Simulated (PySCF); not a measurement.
# One shape, several levels: C3H9N (isopropylamine)

We compute a comparison of 5 runs (HF/STO-3G, HF/3-21G, B3LYP/6-31G*, BP86/6-31+G*, MP2/def2-SVP) of C3H9N (isopropylamine). 

The results are computed with PySCF 2.14.0.

### 1 Starting point

C3H9N has 13 atoms, charge 0, and is taken as a singlet. SMILES: `CC(C)N`. The shape is that of a GFN2-xTB optimisation.

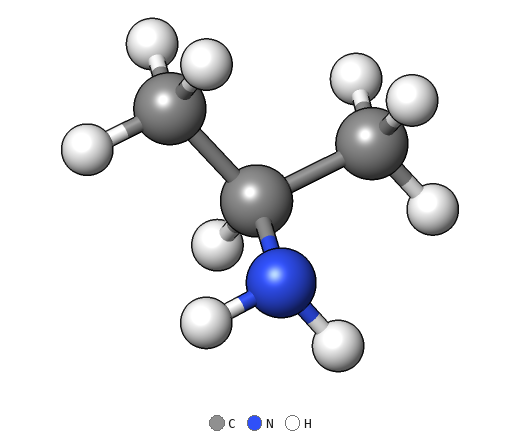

The structure, seen from a chosen angle (carbon grey, nitrogen blue, hydrogen white).

### 2 Energy and forces at HF/STO-3G (run 1)

File run.py:

```python
import pyscf.grad
from pyscf import gto, scf

system = gto.Mole()
system.atom = '''
C     -1.529488     1.738095    -1.252492
C     -0.175763    -0.619112    -0.285405
C      2.627211    -0.086417     0.140237
N     -1.300491    -1.350304     2.117986
H     -3.519879     1.342537    -1.584479
H     -1.386511     3.234247     0.147002
H     -0.687029     2.378731    -3.013055
H     -0.350355    -2.122786    -1.733824
H      3.509618     0.543977    -1.604264
H      3.593749    -1.781728     0.789773
H      2.838841     1.373018     1.569569
H     -3.166727    -1.725509     1.901990
H     -0.453156    -2.924748     2.806961
'''
system.verbose = 3
system.basis = 'sto-3g'
system.charge = 0
system.max_memory = 1860
system.unit = 'bohr'
system.build()

mf = scf.RHF(system)
mf.conv_tol = 1e-10
mf.kernel()
if not mf.converged:
    mf = mf.newton().run(mf.mo_coeff, mf.mo_occ)

e_tot = mf.e_tot
print(f'total energy: {e_tot:.8f} hartree')
grad = mf.Gradients().kernel()
mf.analyze()
```

Started as:

```bash
$ OMP_NUM_THREADS=1 python run.py
```

Output:

```text
converged SCF energy = -171.194554100024
total energy: -171.19455410 hartree
--------------- RHF gradients ---------------
         x                y                z
0 C     0.0074054829    -0.0105454026     0.0056117847
1 C    -0.0012135929     0.0135611846     0.0216702194
2 C    -0.0140825686    -0.0010624225    -0.0015153781
3 N     0.0003754437    -0.0157156947    -0.0221472384
4 H    -0.0017445034    -0.0011405176     0.0000999237
5 H     0.0006723200    -0.0001233573     0.0022567044
6 H     0.0014557551    -0.0005257959    -0.0011886693
7 H    -0.0006611511    -0.0060385989    -0.0058281360
8 H    -0.0007139572     0.0003678075    -0.0018791407
9 H     0.0001671765    -0.0021591835     0.0008191924
10 H    -0.0016072493     0.0008573450     0.0015656618
11 H     0.0143880104     0.0071903880     0.0033864112
12 H    -0.0044411661     0.0153342480    -0.0028513351
----------------------------------------------
**** MO energy ****
MO #1   energy= -15.2973248604552  occ= 2
MO #2   energy= -11.0769685655833  occ= 2
MO #3   energy= -11.0317371818536  occ= 2
MO #4   energy= -11.0316238943747  occ= 2
MO #5   energy= -1.13315026107087  occ= 2
MO #6   energy= -0.970040724895456 occ= 2
MO #7   energy= -0.895262222975632 occ= 2
MO #8   energy= -0.742613000192101 occ= 2
MO #9   energy= -0.612865411419961 occ= 2
MO #10  energy= -0.602063486435053 occ= 2
MO #11  energy= -0.566549860089364 occ= 2
MO #12  energy= -0.508863196712848 occ= 2
MO #13  energy= -0.496739775748327 occ= 2
MO #14  energy= -0.464516625821869 occ= 2
MO #15  energy= -0.448685837768344 occ= 2
MO #16  energy= -0.430781999550659 occ= 2
MO #17  energy= -0.313357886650697 occ= 2
MO #18  energy= 0.588327648640886  occ= 0
MO #19  energy= 0.615608535497941  occ= 0
MO #20  energy= 0.630855307162061  occ= 0
MO #21  energy= 0.696297186637876  occ= 0
MO #22  energy= 0.710007997775758  occ= 0
MO #23  energy= 0.725885162576807  occ= 0
MO #24  energy= 0.76074018774162   occ= 0
MO #25  energy= 0.762805326453436  occ= 0
MO #26  energy= 0.7757045397475    occ= 0
MO #27  energy= 0.777955358979404  occ= 0
MO #28  energy= 0.796346448737331  occ= 0
MO #29  energy= 0.825948535854843  occ= 0
 ** Mulliken atomic charges  **
charge of    0C =     -0.10588
charge of    1C =      0.08351
charge of    2C =     -0.10581
charge of    3N =     -0.28141
charge of    4H =      0.02984
charge of    5H =      0.03971
charge of    6H =      0.03264
charge of    7H =      0.00392
charge of    8H =      0.03260
charge of    9H =      0.02981
charge of   10H =      0.03975
charge of   11H =      0.10066
charge of   12H =      0.10066
Dipole moment(X, Y, Z, Debye): -0.16519, -1.00591, -0.83971
```

It took 1.8 s on 1 thread of Intel Xeon at 2.70GHz, shared host; peak memory 0.12 GiB.

### 3 Energy and gradient at HF/3-21G (run 2)

run.py: that of step 2 with these lines changed.

```diff
@@ -1,6 +1,6 @@
 import pyscf.grad
-from pyscf import gto, scf
+from pyscf import gto
 
-system = gto.Mole()
-system.atom = '''
+mol = gto.Mole()
+mol.atom = '''
 C     -1.529488     1.738095    -1.252492
@@ -19,10 +19,10 @@
 '''
-system.verbose = 3
-system.basis = 'sto-3g'
-system.charge = 0
-system.max_memory = 1860
-system.unit = 'bohr'
-system.build()
+mol.basis = '3-21g'
+mol.verbose = 4
+mol.charge = 0
+mol.unit = 'bohr'
+mol.max_memory = 1860
+mol.build()
 
-mf = scf.RHF(system)
+mf = mol.RHF()
 mf.conv_tol = 1e-10
@@ -35,2 +35,3 @@
 grad = mf.Gradients().kernel()
-mf.analyze()
+dip = mf.dip_moment()
+pop, q = mf.mulliken_pop()
```

Started as:

```bash
$ OMP_NUM_THREADS=1 python run.py
```

Output:

```text
PySCF version 2.14.0

[... 67 lines left out ...]
converged SCF energy = -172.325770552454
total energy: -172.32577055 hartree
[... 11 lines left out ...]
Dipole moment(X, Y, Z, Debye): -0.22743, -1.17293, -0.87658
[... 68 lines left out ...]
charge of   12H =      0.28513
```

Wall time 2.2 s (1 thread of Intel Xeon at 2.70GHz, shared host); peak memory 0.13 GiB.

### 4 Energy and forces at B3LYP/6-31G(d) (Cartesian functions) (run 3)

File calc.py:

```python
from pyscf import gto, dft

mol = gto.M(
    atom=[
    ('C', (-0.809370, 0.919760, -0.662790)),
    ('C', (-0.093010, -0.327620, -0.151030)),
    ('C', (1.390260, -0.045730, 0.074210)),
    ('N', (-0.688190, -0.714550, 1.120790)),
    ('H', (-1.862640, 0.710440, -0.838470)),
    ('H', (-0.733710, 1.711490, 0.077790)),
    ('H', (-0.363560, 1.258770, -1.594440)),
    ('H', (-0.185400, -1.123330, -0.917500)),
    ('H', (1.857210, 0.287860, -0.848940)),
    ('H', (1.901730, -0.942850, 0.417930)),
    ('H', (1.502250, 0.726570, 0.830580)),
    ('H', (-1.675760, -0.913100, 1.006490)),
    ('H', (-0.239800, -1.547710, 1.485380)),
],
    basis='6-31g*',
    verbose=3,
    max_memory=1860,
    cart=True,
    spin=0,
)

mf = dft.RKS(mol)
mf.xc = 'b3lyp'
mf.grids.level = 5
mf.conv_tol = 1e-10
mf.kernel()
if not mf.converged:
    mf = mf.newton().run(mf.mo_coeff, mf.mo_occ)

e_tot = mf.e_tot
print(f'total energy: {e_tot:.8f} hartree')
grad = mf.nuc_grad_method().kernel()
dip = mf.dip_moment()
pop, q = mf.mulliken_pop()
```

Started as:

```bash
$ OMP_NUM_THREADS=1 python calc.py
```

Output:

```text
converged SCF energy = -174.486479815265
total energy: -174.48647982 hartree
[... 8 lines left out ...]
Dipole moment(X, Y, Z, Debye): -0.24586, -1.05194, -0.66018
[... 92 lines left out ...]
charge of   12H =      0.29190
```

Run time: 34 s. Hardware: 1 thread of Intel Xeon at 2.70GHz, shared host; peak memory 0.8 GiB.

Run 4 isn't shown in full; the table further down has it.

### 5 Energy and forces at MP2/def2-SVP (run 5)

File input.py:

```python
# CC(C)N
from pyscf import gto, scf, mp

mol = gto.M(
    atom='''
C     -1.529488     1.738095    -1.252492
C     -0.175763    -0.619112    -0.285405
C      2.627211    -0.086417     0.140237
N     -1.300491    -1.350304     2.117986
H     -3.519879     1.342537    -1.584479
H     -1.386511     3.234247     0.147002
H     -0.687029     2.378731    -3.013055
H     -0.350355    -2.122786    -1.733824
H      3.509618     0.543977    -1.604264
H      3.593749    -1.781728     0.789773
H      2.838841     1.373018     1.569569
H     -3.166727    -1.725509     1.901990
H     -0.453156    -2.924748     2.806961
''',
    verbose=4,
    basis='def2-svp',
    max_memory=1860,
    unit='bohr',
    charge=0,
)

mf = scf.RHF(mol)
mf.conv_tol = 1e-10
mf.kernel()
if not mf.converged:
    mf = mf.newton().run(mf.mo_coeff, mf.mo_occ)

pt = mp.MP2(mf, frozen=4).run()
energy = pt.e_tot
print(f'total energy: {energy:.8f} hartree')
grad = pt.nuc_grad_method().kernel()
dip = mf.dip_moment()
pop, q = mf.mulliken_pop()
```

Started as:

```bash
$ OMP_NUM_THREADS=1 python input.py
```

Output:

```text
PySCF version 2.14.0

[... 67 lines left out ...]
converged SCF energy = -173.165458246598
[... 8 lines left out ...]
total energy: -173.77799138 hartree
[... 8 lines left out ...]
Dipole moment(X, Y, Z, Debye): -0.22070, -1.05452, -0.73886
[... 115 lines left out ...]
charge of   12H =      0.10928
```

Wall time 22 s (1 thread of Intel Xeon at 2.70GHz, shared host); peak memory 0.63 GiB.

### 6 All runs side by side

| run | level | Cartesian functions | integration grid | frozen core orbitals | energy (Eh) | dipole moment (D) of the reference | HOMO energy (eV) | LUMO energy (eV) | wall time |
| --- | --- | --- | --- | --- | --- | --- | --- | --- | --- |
| 1 | HF/STO-3G | no | – | – | -171.194554 | 1.32 | -8.53 | 16.01 | 1.8 s |
| 2 | HF/3-21G | no | – | – | -172.325771 | 1.48 | -10.02 | 6.82 | 2.2 s |
| 3 | B3LYP/6-31G* (Cartesian functions) | yes | 5 | – | -174.486480 | 1.27 | -6.14 | 2.13 | 34 s |
| 4 | BP86/6-31+G* (spherical functions) | no | 5 | – | -174.481218 | 1.34 | -5.41 | -0.13 | 40 s |
| 5 | MP2/def2-SVP | no | – | 4 | -173.777991 | 1.31 | -10.41 | 4.61 | 22 s |

### 7 Summary of results

```
                                          quantity          value
                               run 5: total energy  -173.77799 Eh
       run 5: dipole moment (Hartree–Fock density)         1.31 D
        run 5: HOMO energy (Hartree–Fock orbitals)      -10.41 eV
        run 5: LUMO energy (Hartree–Fock orbitals)        4.61 eV
      run 5: HOMO–LUMO gap (Hartree–Fock orbitals)       15.02 eV
run 5: correlation energy (4 core orbitals frozen)     -612.5 mEh
                   run 5: largest force on an atom     0.655 eV/Å
```

**Reading.** Among the runs that give it from their own density at one geometry, the dipole moment runs from 1.27 D (B3LYP/6-31G*) to 1.48 D (HF/3-21G). Basis or surroundings differ between these two runs. Among the runs that give it from their own density at one geometry, the HOMO–LUMO gap runs from 5.27 eV (BP86/6-31+G*) to 24.54 eV (HF/STO-3G). Totals of different functionals can't be ranked against each other. All runs together took 1.7 min, the longest 40 s.
